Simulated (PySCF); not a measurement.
SiH (charge +1): geometry relaxation

System: SiH, charge +1.
Method: HF/6-31G*, RHF (PySCF 2.14.0).

The atoms were displaced at random from an optimised geometry. The geometry is that of the parent species in another charge or spin state.

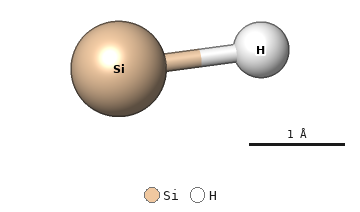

Figure 1. The input geometry (ball-and-stick view, seen at a tilt). Bond lengths as drawn: H–Si 1.54 Å.

## The input (job.py)
```python
from pyscf import gto, scf, symm
from pyscf.hessian import thermo
from pyscf.geomopt.geometric_solver import kernel as optimise

mol = gto.M(
    atom='''
Si     0.002005    -0.001143    -0.012890
H      0.048566    -0.049636     2.899858
''',
    charge=1,
    verbose=3,
    basis='6-31g*',
    max_memory=1860,
    unit='bohr',
)

calc0 = scf.RHF(mol)
calc0.conv_tol = 1e-10
calc0 = calc0.newton()
converged, mol_eq = optimise(calc0, maxsteps=80)
print('converged:', converged)
print(mol_eq.tostring())

calc0.reset(mol_eq)
mol = mol_eq
calc0.kernel()
e_final = calc0.e_tot
print(f'total energy: {e_final:.8f} hartree')
hess = calc0.Hessian().kernel()
modes = thermo.harmonic_analysis(mol, hess)
thermo.dump_normal_mode(mol, modes)
symm.geom.TOLERANCE = 1e-3  # for the symmetry number
th = thermo.thermo(calc0, modes['freq_au'], 298.15, 101325)
thermo.dump_thermo(mol, th)
```

Machine: 1 thread of Arm Neoverse V1, 24 GiB of memory available, shared host.

Launch command:
```bash
OMP_NUM_THREADS=1 python job.py
```

## Output
```
#|     Arguments passed to driver run_optimizer():      |#
customengine              <pyscf.geomopt.geometric_solver.PySCFEngine object>
maxiter                   80
----------------------------------------------------------
Custom engine selected.
Bonds will be generated from interatomic distances less than 1.20 times sum of covalent radii
6 internal coordinates being used (instead of 6 Cartesians)
Internal coordinate system (atoms numbered from 1):
Distance 1-2
Translation-X 1-2
Translation-Y 1-2
Translation-Z 1-2
Rotation-A 1-2
Rotation-B 1-2
Rotation-C 1-2
<class 'geometric.internal.Distance'> : 1
<class 'geometric.internal.TranslationX'> : 1
<class 'geometric.internal.TranslationY'> : 1
<class 'geometric.internal.TranslationZ'> : 1
<class 'geometric.internal.RotationA'> : 1
<class 'geometric.internal.RotationB'> : 1
<class 'geometric.internal.RotationC'> : 1
> ===== Optimization Info: ====
> Job type: Energy minimization
> Maximum number of optimization cycles: 80
> Initial / maximum trust radius (Angstrom): 0.100 / 0.300
> Convergence Criteria:
> Will converge when all 5 criteria are reached:
>  |Delta-E| < 1.00e-06
>  RMS-Grad  < 3.00e-04
>  Max-Grad  < 4.50e-04
>  RMS-Disp  < 1.20e-03
>  Max-Disp  < 1.80e-03
> === End Optimization Info ===

Geometry optimization cycle 1
Cartesian coordinates (Angstrom)
 Atom        New coordinates             dX        dY        dZ
  Si   0.001061  -0.000605  -0.006821    0.000000  0.000000  0.000000
   H   0.025700  -0.026266   1.534539    0.000000  0.000000  0.000000
converged SCF energy = -289.134790667068
--------------- SecondOrderRHF_Scanner gradients ---------------
         x                y                z
0 Si    -0.0002791261     0.0002907081    -0.0174614806
1 H     0.0002791261    -0.0002907081     0.0174614806
----------------------------------------------
cycle 1: E = -289.134790667  dE = -289.135  norm(grad) = 0.0247008
Step    0 : Gradient = 1.747e-02/1.747e-02 (rms/max) Energy = -289.1347906671
Hessian Eigenvalues: 5.00000e-02 5.00000e-02 5.00000e-02 ... 5.00000e-02 5.00000e-02 1.51517e-01

Geometry optimization cycle 2
Cartesian coordinates (Angstrom)
 Atom        New coordinates             dX        dY        dZ
  Si   0.001548  -0.001113   0.023671    0.000487 -0.000508  0.030492
   H   0.025213  -0.025759   1.504047   -0.000487  0.000508 -0.030492
converged SCF energy = -289.135594728176
--------------- SecondOrderRHF_Scanner gradients ---------------
         x                y                z
0 Si     0.0000715746    -0.0000745445     0.0044775424
1 H    -0.0000715746     0.0000745445    -0.0044775424
----------------------------------------------
cycle 2: E = -289.135594728  dE = -0.000804061  norm(grad) = 0.00633389
Step    1 : Displace = 3.050e-02/3.050e-02 (rms/max) Trust = 1.000e-01 (=) Grad = 4.479e-03/4.479e-03 (rms/max) E (change) = -289.1355947282 (-8.041e-04) Quality = 0.799
Hessian Eigenvalues: 5.00000e-02 5.00000e-02 5.00000e-02 ... 5.00000e-02 5.00000e-02 1.90370e-01

Geometry optimization cycle 3
Cartesian coordinates (Angstrom)
 Atom        New coordinates             dX        dY        dZ
  Si   0.001449  -0.001009   0.017448   -0.000099  0.000104 -0.006223
   H   0.025312  -0.025862   1.510270    0.000099 -0.000104  0.006223
converged SCF energy = -289.135641255636
--------------- SecondOrderRHF_Scanner gradients ---------------
         x                y                z
0 Si    -0.0000076641     0.0000079821    -0.0004794490
1 H     0.0000076641    -0.0000079821     0.0004794490
----------------------------------------------
cycle 3: E = -289.135641256  dE = -4.65275e-05  norm(grad) = 0.000678224
Step    2 : Displace = 6.225e-03/6.225e-03 (rms/max) Trust = 1.414e-01 (+) Grad = 4.796e-04/4.796e-04 (rms/max) E (change) = -289.1356412556 (-4.653e-05) Quality = 0.883
Hessian Eigenvalues: 5.00000e-02 5.00000e-02 5.00000e-02 ... 5.00000e-02 5.00000e-02 2.10755e-01

Geometry optimization cycle 4
Cartesian coordinates (Angstrom)
 Atom        New coordinates             dX        dY        dZ
  Si   0.001459  -0.001019   0.018050    0.000010 -0.000010  0.000602
   H   0.025302  -0.025852   1.509668   -0.000010  0.000010 -0.000602
converged SCF energy = -289.135641814695
--------------- SecondOrderRHF_Scanner gradients ---------------
         x                y                z
0 Si    -0.0000001819     0.0000001895    -0.0000113796
1 H     0.0000001819    -0.0000001895     0.0000113796
----------------------------------------------
cycle 4: E = -289.135641815  dE = -5.59059e-07  norm(grad) = 1.60975e-05
```

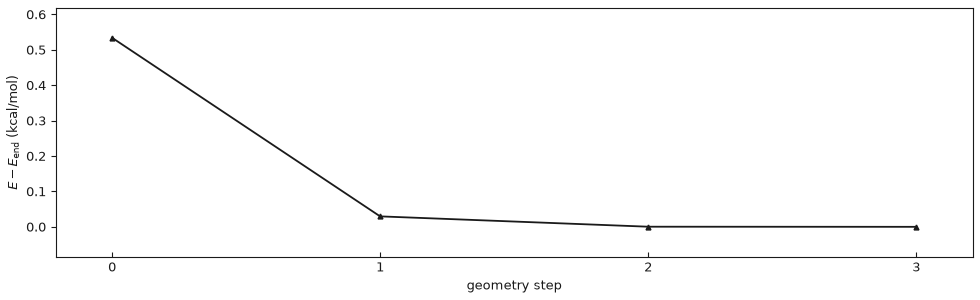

Figure 2. Progress of the relaxation, step by step (steps are counted from 0).

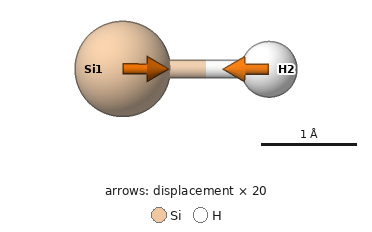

Figure 3. The starting structure with the displacements as orange arrows, magnified 20 times (ball-and-stick view, seen on its broad side). The two geometries are laid on each other by the best rigid fit. After 3 geometry steps the energy has fallen by 0.53 kcal/mol. Largest force component: 0.9 eV/Å at the start, 0.00059 eV/Å at the end. The largest moves after the best rigid fit, 0.025 Å, are those of Si1 and H2. By element the largest moves are Si 0.025 Å, H 0.025 Å. Distances before and after: Si1–H2 1.542 → 1.492 Å. (Atoms are counted from 1 in the order of the input.)

```
Step    3 : Displace = 6.021e-04/6.021e-04 (rms/max) Trust = 2.000e-01 (+) Grad = 1.138e-05/1.138e-05 (rms/max) E (change) = -289.1356418147 (-5.591e-07) Quality = 1.025
Hessian Eigenvalues: 5.00000e-02 5.00000e-02 5.00000e-02 ... 5.00000e-02 5.00000e-02 2.10755e-01
Converged! =D

converged: True
Si          0.00145857       -0.00101892        0.01804990
H           0.02530245       -0.02585217        1.50966777
converged SCF energy = -289.135641814694
total energy: -289.13564181 hartree
Mode                                 0
Irrep
Freq [cm^-1]                     2366.7424
Reduced mass [au]                   1.0428
Force const [Dyne/A]                3.4417
Char temp [K]                    3405.2153
Normal mode                   x     y     z
       0  Si                 0.00 -0.00  0.04
       1   H                -0.02  0.02 -0.98
temperature 298.1500 [K]
pressure 101325.00 [Pa]
Rotational constants [GHz] inf 233.30514 233.30514
Symmetry number 1
Zero-point energy (ZPE) 0.00539 [Eh]   14156.263 [J/mol]
                           tot       elec      trans        rot        vib
Entropy [J/mol/K]       186.385      0.000    150.782     35.602      0.001
Cv [J/mol/K]             20.798      0.000     12.472      8.314      0.012
Cp [J/mol/K]             29.112      0.000     20.786      8.314      0.012
Internal energy [J/mol]                      3718.434   2478.956  14156.573
Internal energy [Eh]   -289.12789  -289.13564
Enthalpy [J/mol]                             6197.391   2478.956  14156.573
Enthalpy [Eh]          -289.12695
Gibbs free energy [J/mol]                  -38758.150  -8135.838  14156.236
Gibbs free energy [Eh] -289.14811
```

## Trajectory as extended XYZ (Å, eV, eV/Å), 4 frames, from step=0 to step=3
```
2
Properties=species:S:1:pos:R:3:forces:R:3 step=0 energy=-7867.75847
Si    0.0011   -0.0006   -0.0068    0.0144  -0.0149   0.8979
H     0.0257   -0.0263    1.5345   -0.0144   0.0149  -0.8979
2
Properties=species:S:1:pos:R:3:forces:R:3 step=1 energy=-7867.78035
Si    0.0015   -0.0011    0.0237   -0.0037   0.0038  -0.2302
H     0.0252   -0.0258    1.5040    0.0037  -0.0038   0.2302
2
Properties=species:S:1:pos:R:3:forces:R:3 step=2 energy=-7867.78161
Si    0.0014   -0.0010    0.0174    0.0004  -0.0004   0.0247
H     0.0253   -0.0259    1.5103   -0.0004   0.0004  -0.0247
2
Properties=species:S:1:pos:R:3:forces:R:3 step=3 energy=-7867.78163
Si    0.0015   -0.0010    0.0181    0.0000   0.0000   0.0006
H     0.0253   -0.0259    1.5097    0.0000   0.0000  -0.0006
```

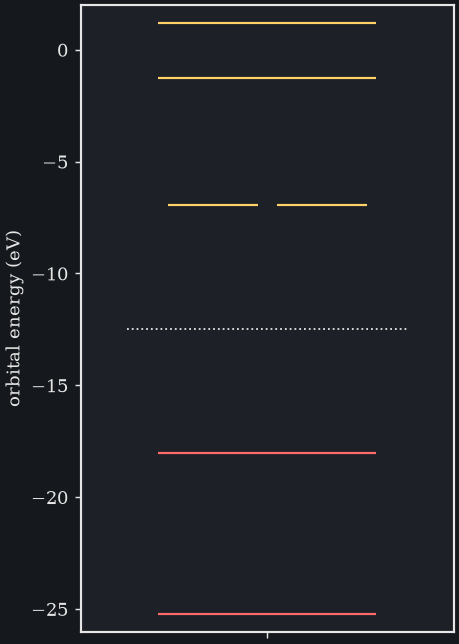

Figure 4. Orbital energies near the frontier; the dotted line parts filled from empty levels, and levels within 0.02 eV of each other stand side by side. Highest filled −18.03 eV, lowest empty −6.96 eV, 11.07 eV apart.

## Key numbers

- outcome: converged
- total energy: −289.135642 hartree
- basis functions: 20
- HOMO: −18.03 eV
- LUMO: −6.96 eV
- zero-point energy: 0.005392 hartree
- wavenumbers, lowest and highest: 2367 cm⁻¹
- wall time: 2.3 s
- peak memory: 0.13 GiB

## Remarks

The record of the run, not the program, notes: dipole of an ion depends on the origin.
